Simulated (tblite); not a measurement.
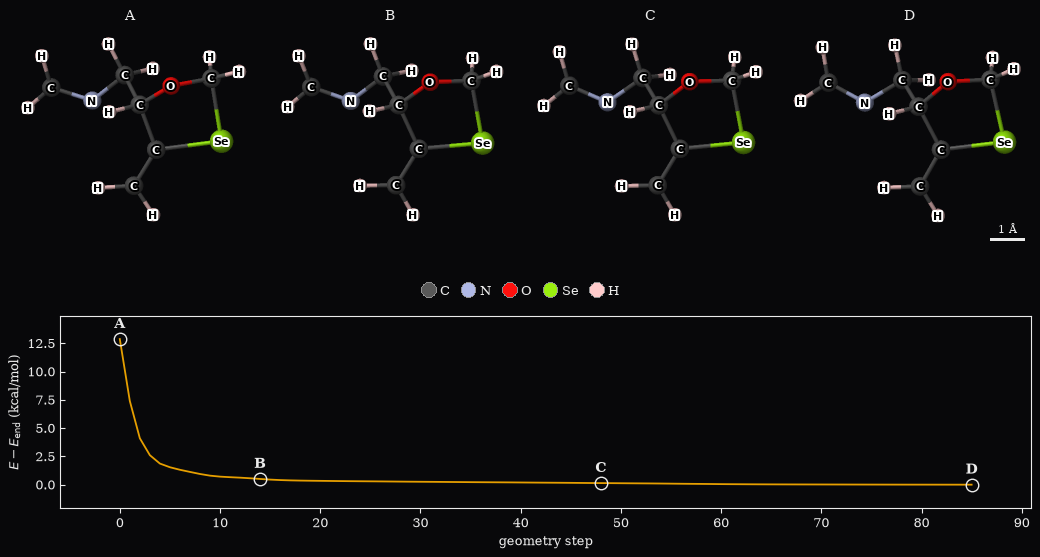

Frames of a relaxation of C₆H₉NOSe, marked on the history of the run. Style: ball-and-stick. Shown at a tilt.

Method: tblite, GFN2-xTB geometry optimisation, gas phase. 

Question: What happens along the run?

Answer: After 85 geometry steps the energy has fallen by 12.9 kcal/mol. The atom that moves furthest after the best rigid fit is an H atom (0.39 Å). Largest moves by element: H 0.39 Å, N 0.24 Å, C 0.19 Å, O 0.16 Å, Se 0.10 Å. Among the contacts that change: C–Se 1.964 → 1.908 Å, C–C 1.504 → 1.546 Å, C–N 1.290 → 1.250 Å, C–O 1.381 → 1.408 Å. Among the angles between lasting bonds that change: O–C–Se 96.8° → 105.8°, N–C–H 117.1° → 124.5°, C–C–Se 101.9° → 109.2°. The run took 2.5 s on 1 thread of Intel(R) Xeon(R) Processor @ 2.50GHz, with other jobs on the host. From step 0 to 14: the O atom moves most (0.12 Å), energy −12.4 kcal/mol. From step 14 to 48: H atoms move most (0.17 Å), energy −0.37 kcal/mol. From step 48 to 85: an H atom moves most (0.20 Å), energy −0.14 kcal/mol.

```csv
step,"E − E(0), kcal/mol"
0,0.00
1,-5.48
2,-8.77
3,-10.27
4,-11.01
5,-11.33
6,-11.56
7,-11.74
8,-11.93
9,-12.07
10,-12.16
14,-12.37
18,-12.51
22,-12.55
26,-12.58
30,-12.61
34,-12.64
38,-12.66
42,-12.69
46,-12.72
49,-12.74
53,-12.76
57,-12.80
61,-12.83
65,-12.84
69,-12.85
73,-12.86
77,-12.87
81,-12.87
85,-12.87
```
